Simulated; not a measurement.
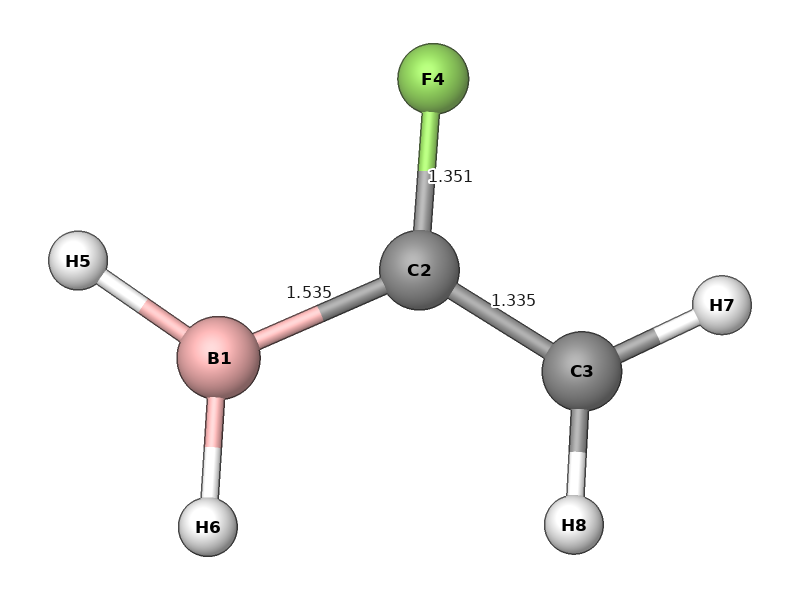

The numbers beside the sticks are distances in Å. Sticks don't show bond order. The computed structure is the end point of a PBE0-D4/def2-TZVP optimisation. No frequency run is at hand to confirm it as a minimum.

> Which of the marked bonds are single, double, triple or aromatic?

B1–C2 single; C2–C3 double; C2–F4 single.

> Write the SMILES.

BC(=C)F

Time and hardware: the PBE0-D4/def2-TZVP relaxation behind this (8 atoms in its input) needed 19 s of wall time on 2 threads of Arm Neoverse V1. The host was shared, so the time is rough. The program was a development build.
